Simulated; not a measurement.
# Structure of BaO

BaO, cubic, space group Pm3̄m (No. 221), a = 3.276 Å. This is the relaxed structure, by PBEsol.

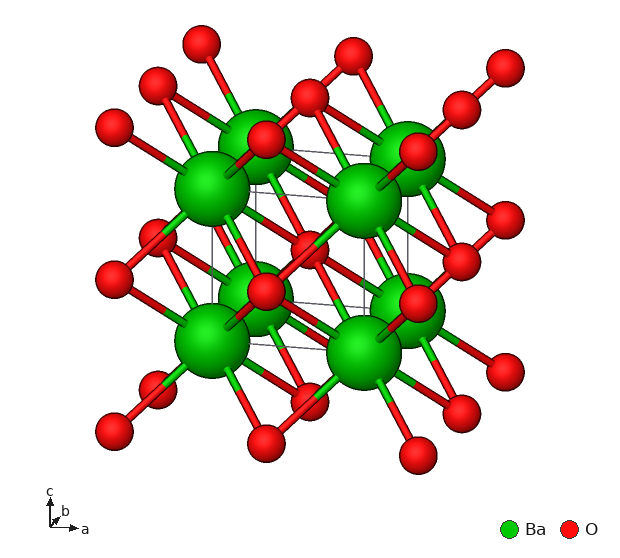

Atoms beyond the cell are drawn where they complete the neighbours of those inside.

Around each Ba lie eight O, at the corners of a regular cube, 2.84 Å away. The BaO₈ cubes share faces, edges and corners with one another. Each O is bound to eight Ba. The bonds link all atoms into one three-dimensional net.

With 1 formula unit in a cell of 35.2 Å³ the density is 7.24 g/cm³. This arrangement was built for the calculation; it isn't taken from a measured crystal.

Cost of the run (cell relaxation, PBEsol, BaO, 2 atoms, k-mesh 8×8×8, cutoff 420 eV): 4.7 s of wall time on 4 threads of Arm Neoverse N1, shared host.
